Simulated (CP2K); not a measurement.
# Cyclopentadiene: bond lengths and angles

Cyclopentadiene (C₅H₆), its geometry optimised with PBE in CP2K. Hydrogen atoms carry no label.

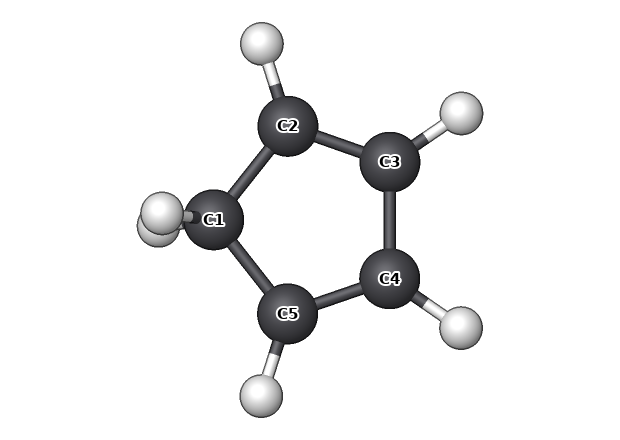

All atoms other than hydrogen lie in one plane, to within 0.01 Å. Among the bonds without hydrogen the shortest is a C–C bond with 1.356 Å, the longest a C–C bond with 1.503 Å. As a rule a carbon–carbon single bond measures about 1.54 Å, a double bond 1.34 Å and a triple bond 1.20 Å, so the lengths tell the bonds apart.

| bond | length (Å) |
| --- | --- |
| C1–C2 | 1.503 |
| C1–C5 | 1.502 |
| C2–C3 | 1.356 |
| C3–C4 | 1.466 |
| C4–C5 | 1.356 |

| angle | degrees |
| --- | --- |
| C2–C1–C5 | 103.6 |
| C1–C2–C3 | 108.9 |
| C2–C3–C4 | 109.3 |
| C3–C4–C5 | 109.3 |
| C1–C5–C4 | 108.9 |

Run time: 87 s on 4 threads of Arm Neoverse N1, shared host (CP2K, relaxation, PBE, C5H6, 11 atoms, basis TZV2P-MOLOPT).
